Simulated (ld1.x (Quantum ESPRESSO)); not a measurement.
**Pseudopotential generation for oxygen: TM, PBEsol**

Task: generate the file, and judge it by its errors in other configurations, its logarithmic derivatives, its ghosts and its cutoff.

Method: ld1.x (Quantum ESPRESSO) 7.5, PBEsol, scalar-relativistic.

## (1) The atom and the settings

Typed settings, in words:

```
element                 : oxygen (O, Z = 8)
type                    : norm-conserving Troullier–Martins (Kleinman–Bylander form)
frozen core             : [He]
valence charge          : 6
reference configuration : 2s2 2p4
partial waves           : 2s (bound): rc 0.60 bohr; 2p (bound): rc 1.65 bohr
local potential         : all-electron potential smoothed inside 1.60 bohr (lloc = -2)
core correction         : not asked for
```

An earlier all-electron run gives the scale for the radii.

All-electron outer shells of the reference configuration (PBEsol, scalar-relativistic, ld1.x):

```json
{"shell": "1s", "level (eV)": "-512.77", "outermost node (bohr)": "–", "outermost maximum (bohr)": "0.13"}
{"shell": "2s", "level (eV)": "-23.81", "outermost node (bohr)": "0.28", "outermost maximum (bohr)": "0.87"}
{"shell": "2p", "level (eV)": "-8.97", "outermost node (bohr)": "–", "outermost maximum (bohr)": "0.82"}
```

## (2) Generation

File O.in:

```
 &input
   title='O', zed=8., rel=1, dft='PBESOL', iswitch=3,
   config='[He] 2s2 2p4',
   nld=2, rlderiv=1.80, eminld=-4.0, emaxld=5.0, deld=0.02
 /
 &inputp
   pseudotype=2, tm=.true., lloc=-2, rcloc=1.60,
   nlcc=.false.,
   file_pseudopw='O.UPF', file_wfcaegen='ae.wfc', file_wfcncgen='nc.wfc', file_beta='beta', file_chi='chi'
 /
2
2S  1  0   2.00   0.00  0.60  0.60  0.0
2P  2  1   4.00   0.00  1.65  1.65  0.0
 &test
   configts(1)='2s2 2p4'
 /
```

Launch:

```
$ ld1.x < O.in > O.out
```

The output, O.out (without the banner and most projector matrices):

```text
     Program LD1 v.7.5
     --------------------------- All-electron run ----------------------------

     O
     scalar relativistic calculation

     atomic number is  8.00
     dft =PBESOL   lsd =0 sic =0 latt =0  beta=0.20 tr2=1.0E-14
     Exchange-correlation= PBESOL
                           (   1   4  10   8   0   0   0)
     mesh =1095 r(mesh) =  99.04343 a.u. xmin = -7.00 dx = 0.01250
     1 Ry =  13.60569312 eV, c = 137.03599908

     n l     nl                  e(Ry)          e(Ha)          e(eV)
     1 0     1S 1( 2.00)       -37.6881       -18.8440      -512.7722
     2 0     2S 1( 2.00)        -1.7499        -0.8749       -23.8085
     2 1     2P 1( 4.00)        -0.6596        -0.3298        -8.9741

     final scf error:  7.2E-15 reached in  21 iterations

     Etot =    -149.497955 Ry,     -74.748978 Ha,   -2034.023303 eV

     Ekin =     149.220136 Ry,      74.610068 Ha,    2030.243383 eV
     Encl =    -355.466522 Ry,    -177.733261 Ha,   -4836.368412 eV
     Eh   =      72.766102 Ry,      36.383051 Ha,     990.033250 eV
     Exc  =     -16.017671 Ry,      -8.008836 Ha,    -217.931523 eV

     normalization and overlap integrals

     s(1S/1S) =  1.000000  <r> =   0.1999  <r2> =    0.0540  r(max) =   0.1298
     s(2S/2S) =  1.000000  <r> =   1.1424  <r2> =    1.5888  r(max) =   0.8677
     s(2P/2P) =  1.000000  <r> =   1.2653  <r2> =    2.1329  r(max) =   0.8151

     ------------------------ End of All-electron run ------------------------

     --------------------- Generating NC pseudopotential ---------------------

      Generating local potential from pseudized AE potential:
      Matching radius rcloc =   1.6000
      Enforcing V''(0)=0 (lloc=-2)

      Local pseudo, rcloc= 1.601 Estimated cut-off energy=    12.26 Ry

      Wfc   2S  rcut= 0.604  Using Troullier-Martins method

      Wfc   2P  rcut= 1.641  Using Troullier-Martins method

     ------------------- End of pseudopotential generation -------------------

     [... the all-electron block is printed once more ...]


     Computing logarithmic derivative in   1.80278
     Computing logarithmic derivative in   1.80278
     Computing the partial wave expansion
     R is outside the sphere for l=    0 j= 0.00
     R is outside the sphere for l=    1 j= 0.00

     ---------------------- Testing the pseudopotential ----------------------

     O
     scalar relativistic calculation

     atomic number is  8.00   valence charge is  6.00
     dft =PBESOL   lsd =0 sic =0 latt =0  beta=0.20 tr2=1.0E-14
     mesh =1095 r(mesh) =  99.04343 xmin = -7.00 dx = 0.01250

     n l     nl             e AE (Ry)        e PS (Ry)    De AE-PS (Ry)
     1 0     2S   1( 2.00)       -1.74989       -1.74988       -0.00001
     2 1     2P   1( 4.00)       -0.65958       -0.65958        0.00000

     eps = 4.6E-15  iter =  8

     Etot =    -149.497955 Ry,     -74.748978 Ha,   -2034.023303 eV
     Etotps =   -31.126810 Ry,     -15.563405 Ha,    -423.501829 eV

     Ekin =      20.292734 Ry,      10.146367 Ha,     276.096706 eV
     Encl =     -58.768213 Ry,     -29.384107 Ha,    -799.582276 eV
     Ehrt =      26.902834 Ry,      13.451417 Ha,     366.031708 eV
     Ecxc =      -6.316694 Ry,      -3.158347 Ha,     -85.942999 eV
     Epseu=     -13.237471 Ry,      -6.618735 Ha,    -180.104967 eV

     ---------------------- End of pseudopotential test ----------------------
```

Wall time 0.6 s (1 thread of Neoverse-V2, shared host). (Generation and the later configuration tests together.)

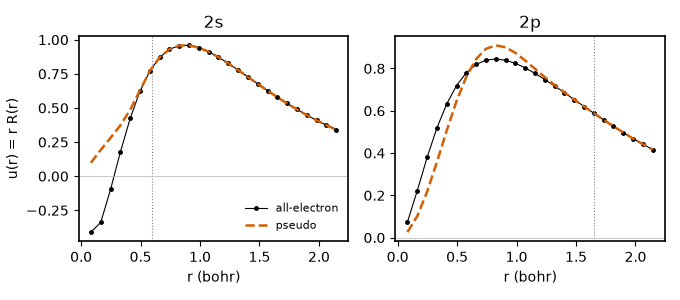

Bound waves of the atom and their pseudo partners (2s, 2p), with the matching radii dotted. The curves join 26 sampled radii.

## (3) Testing the new file in other configurations

File O.test.in:

```
 &input
   title='O', zed=8., rel=1, dft='PBESOL', iswitch=2,
   config='[He] 2s2 2p4'
 /
 &test
   file_pseudo='O.UPF', nconf=8,
   configts(1)='2s2 2p4',
   configts(2)='2s2 2p3',
   configts(3)='2s2 2p2',
   configts(4)='2s2 2p1',
   configts(5)='2s1 2p4',
   configts(6)='2s0 2p6',
   configts(7)='2s2 2p3.5',
   configts(8)='2s1 2p5'
 /
```

Launch:

```
$ ld1.x < O.test.in > O.test.out
```

O.test.out, the pseudopotential blocks, each with the warnings that came before it:

```text
     ---------------------- Testing the pseudopotential ----------------------

     O
     scalar relativistic calculation

     atomic number is  8.00   valence charge is  6.00
     dft =PBESOL   lsd =0 sic =0 latt =0  beta=0.20 tr2=1.0E-14
     mesh =1095 r(mesh) =  99.04343 xmin = -7.00 dx = 0.01250

     n l     nl             e AE (Ry)        e PS (Ry)    De AE-PS (Ry)
     1 0     2S   1( 2.00)       -1.74989       -1.74988       -0.00001
     2 1     2P   1( 4.00)       -0.65958       -0.65958        0.00000

     eps = 6.6E-15  iter = 15

     Etot =    -149.497955 Ry,     -74.748978 Ha,   -2034.023303 eV
     Etotps =   -31.126810 Ry,     -15.563405 Ha,    -423.501827 eV

     Ekin =      20.292734 Ry,      10.146367 Ha,     276.096707 eV
     Encl =     -58.768213 Ry,     -29.384107 Ha,    -799.582275 eV
     Ehrt =      26.902834 Ry,      13.451417 Ha,     366.031707 eV
     Ecxc =      -6.316694 Ry,      -3.158347 Ha,     -85.942999 eV
     Epseu=     -13.237471 Ry,      -6.618735 Ha,    -180.104967 eV

     ---------------------- End of pseudopotential test ----------------------

     ---------------------- Testing the pseudopotential ----------------------

     O
     [...]
     n l     nl             e AE (Ry)        e PS (Ry)    De AE-PS (Ry)
     1 0     2S   1( 2.00)       -2.90197       -2.90606        0.00409
     2 1     2P   1( 3.00)       -1.79058       -1.78657       -0.00401

     eps = 9.6E-15  iter = 16

     Etot =    -148.295550 Ry,     -74.147775 Ha,   -2017.663744 eV
     Etotps =   -29.925348 Ry,     -14.962674 Ha,    -407.155106 eV
     dEtot_ae =       1.202405 Ry
     dEtot_ps =       1.201462 Ry,   Delta E=       0.000944 Ry

     [...]
     ---------------------- End of pseudopotential test ----------------------

     ---------------------- Testing the pseudopotential ----------------------

     O
     [...]
     n l     nl             e AE (Ry)        e PS (Ry)    De AE-PS (Ry)
     1 0     2S   1( 2.00)       -4.27257       -4.27156       -0.00102
     2 1     2P   1( 2.00)       -3.16857       -3.13868       -0.02989  !

     eps = 4.3E-15  iter = 15

     Etot =    -145.834981 Ry,     -72.917491 Ha,   -1984.186004 eV
     Etotps =   -27.478946 Ry,     -13.739473 Ha,    -373.870105 eV
     dEtot_ae =       3.662974 Ry
     dEtot_ps =       3.647864 Ry,   Delta E=       0.015110 Ry

     [...]
     ---------------------- End of pseudopotential test ----------------------

     Warning: n=2, l=1 expected 0 nodes, found 1
     ---------------------- Testing the pseudopotential ----------------------

     O
     [...]
     n l     nl             e AE (Ry)        e PS (Ry)    De AE-PS (Ry)
     1 0     2S   1( 2.00)       -5.82339       -5.79369       -0.02971  !
     2 1     2P   1( 1.00)       -4.75965       -4.66052       -0.09913  !

     eps = 5.2E-15  iter = 15

     Etot =    -141.887600 Ry,     -70.943800 Ha,   -1930.479141 eV
     Etotps =   -23.591429 Ry,     -11.795714 Ha,    -320.977737 eV
     dEtot_ae =       7.610356 Ry
     dEtot_ps =       7.535382 Ry,   Delta E=       0.074974 Ry

     [...]
     ---------------------- End of pseudopotential test ----------------------

     ---------------------- Testing the pseudopotential ----------------------

     O
     [...]
     n l     nl             e AE (Ry)        e PS (Ry)    De AE-PS (Ry)
     1 0     2S   1( 1.00)       -2.91279       -2.92415        0.01136  !
     2 1     2P   1( 4.00)       -1.79903       -1.80707        0.00804  !

     eps = 6.2E-15  iter = 14

     Etot =    -147.182954 Ry,     -73.591477 Ha,   -2002.526110 eV
     Etotps =   -28.807022 Ry,     -14.403511 Ha,    -391.939503 eV
     dEtot_ae =       2.315001 Ry
     dEtot_ps =       2.319788 Ry,   Delta E=      -0.004787 Ry

     [...]
     ---------------------- End of pseudopotential test ----------------------

     ---------------------- Testing the pseudopotential ----------------------

     O
     [...]
     n l     nl             e AE (Ry)        e PS (Ry)    De AE-PS (Ry)
     1 0     2S   1( 0.00)       -1.81612       -1.81749        0.00137
     2 1     2P   1( 6.00)       -0.72008       -0.72603        0.00595  !

     eps = 2.4E-15  iter =  9

     Etot =    -147.311516 Ry,     -73.655758 Ha,   -2004.275278 eV
     Etotps =   -28.945811 Ry,     -14.472905 Ha,    -393.827818 eV
     dEtot_ae =       2.186440 Ry
     dEtot_ps =       2.180999 Ry,   Delta E=       0.005440 Ry

     [...]
     ---------------------- End of pseudopotential test ----------------------

     ---------------------- Testing the pseudopotential ----------------------

     O
     [...]
     n l     nl             e AE (Ry)        e PS (Ry)    De AE-PS (Ry)
     1 0     2S   1( 2.00)       -2.29511       -2.29751        0.00239
     2 1     2P   1( 3.50)       -1.19118       -1.19068       -0.00051

     eps = 8.8E-15  iter = 12

     Etot =    -149.038299 Ry,     -74.519149 Ha,   -2027.769359 eV
     Etotps =   -30.667174 Ry,     -15.333587 Ha,    -417.248156 eV
     dEtot_ae =       0.459656 Ry
     dEtot_ps =       0.459636 Ry,   Delta E=       0.000020 Ry

     [...]
     ---------------------- End of pseudopotential test ----------------------

     ---------------------- Testing the pseudopotential ----------------------

     O
     [...]
     n l     nl             e AE (Ry)        e PS (Ry)    De AE-PS (Ry)
     1 0     2S   1( 1.00)       -1.78405       -1.78456        0.00052
     2 1     2P   1( 5.00)       -0.69081       -0.69431        0.00350

     eps = 4.6E-15  iter = 15

     Etot =    -148.406165 Ry,     -74.203082 Ha,   -2019.168736 eV
     Etotps =   -30.036524 Ry,     -15.018262 Ha,    -408.667734 eV
     dEtot_ae =       1.091791 Ry
     dEtot_ps =       1.090286 Ry,   Delta E=       0.001505 Ry

     [...]
     ---------------------- End of pseudopotential test ----------------------
```

Energies count from the reference configuration 2s2 2p4; the error is all-electron less pseudo. A star marks tests that logged a warning.

```csv
valence configuration,charge,ΔE all-electron (eV),error AE − PS (meV)
2s2 2p3,+1,16.360,+13
2s2 2p2,+2,49.837,+206
2s2 2p1 *,+3,103.544,+1020
2s1 2p4,+1,31.497,-65
2s0 2p6,0,29.748,+74
2s2 2p3.5,+0.5,6.254,+0.3
2s1 2p5,0,14.855,+20
```

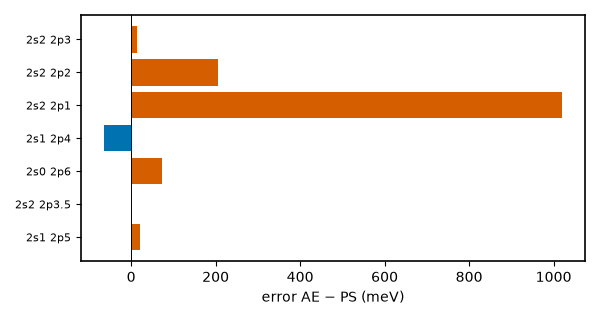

Error of the potential in each test configuration.

## (4) Logarithmic derivatives

Taken from the files of the generation run. The phase is arctan(r·u′/u) with u = r·R, unwrapped, with energies in Ry. A pole is an energy at which the radial function vanishes at the test radius. The pseudo phase is shifted by a multiple of π to meet the all-electron one at the reference energy. Levels narrower than the energy grid can be missing from the poles. The last column is the largest difference on the grid between −1 and +1 Ry.

| channel | radius (bohr) | reference (Ry) | poles AE | poles PS | window around the reference with phases within 0.05 rad (Ry) | largest difference near zero (rad) |
| --- | --- | --- | --- | --- | --- | --- |
| s | 1.80 | -1.75 | -0.93 | -0.93 | below 3.5 | 0.001 |
| p | 1.80 | -0.66 | 0.18 | 0.20 | below 2.3 | 0.012 |

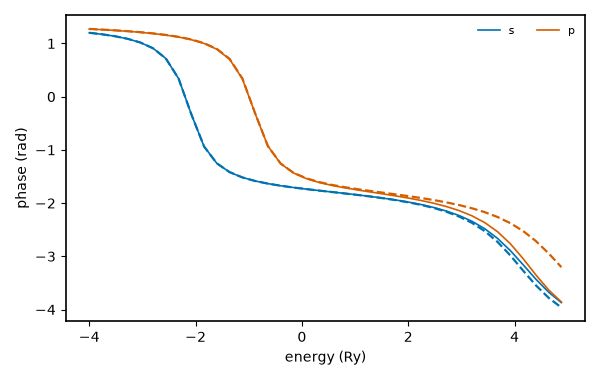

Phases by channel: all-electron solid, pseudo dashed.

## (5) Plane-wave convergence, by spherical Bessel functions

A separate test, outside the generator: the pseudo-atom's Hamiltonian at the reference potential is diagonalised in spherical Bessel functions j_l(qr) that vanish at 20 bohr, with q² up to the cutoff.

All-electron valence levels (Ry): 2s -1.7499, 2p -0.6596. The lowest levels of each channel (Ry) by cutoff; the last column sums, over occupied levels, occupation times the distance from the level at 400 Ry. A positive value at high cutoff is not a bound level.

```tsv
cutoff (Ry)	s #1	p #1	d #1	f #1	Σ f·Δε (mRy)
8	-1.5876	-0.0459	0.0794	0.1207	2778.8
25	-1.6299	-0.4903	0.0794	0.1207	916.5
50	-1.7100	-0.6578	0.0794	0.1207	86.4
100	-1.7208	-0.6596	0.0794	0.1207	57.5
180	-1.7444	-0.6597	0.0794	0.1207	10.1
200	-1.7466	-0.6597	0.0794	0.1207	5.7
400	-1.7494	-0.6597	0.0794	0.1207	0.0
```

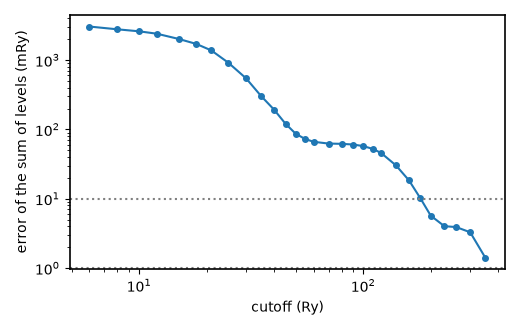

Occupation-weighted error of the valence levels against the cutoff; the dotted lines mark 10 and 1 mRy.

The sum stays within 10 mRy from 200 Ry and within 1 mRy only somewhere over 300 Ry. The sum leaves out empty levels, which can need more. Ghost test: no level below the all-electron spectrum of its channel (s, p, d, f tested).

## (6) Summary of results

```
                                                quantity                                                value
               cutoffs for 10 and 1 mRy, occupied levels                               200 Ry and over 300 Ry
                                            bound ghosts                                           none found
                            largest test error (AE − PS)  +1020 meV, for 2s2 2p1 (this test logged a warning)
largest phase difference near zero energy, channels read                                            0.012 rad
```

**Reading.** By total energies transferability is poor: the largest error is 1020 meV on 103.5 eV, for 2s2 2p1. That test lies far up in energy; among those under 40 eV, nearer to bonding, the largest error is 74 meV. It counts as very hard, with 200 Ry needed at the looser tolerance. The tighter tolerance needs over 300 Ry, and converged work needs a cutoff nearer that. The slowest occupied level is 2s: taken alone it needs over 300 Ry to come within 1 mRy, against 55 Ry for 2p. No bound ghost shows below the valence levels. Near zero energy the phases of the channels with partial waves agree within 0.012 rad. All of this concerns the isolated atom, not yet a solid.
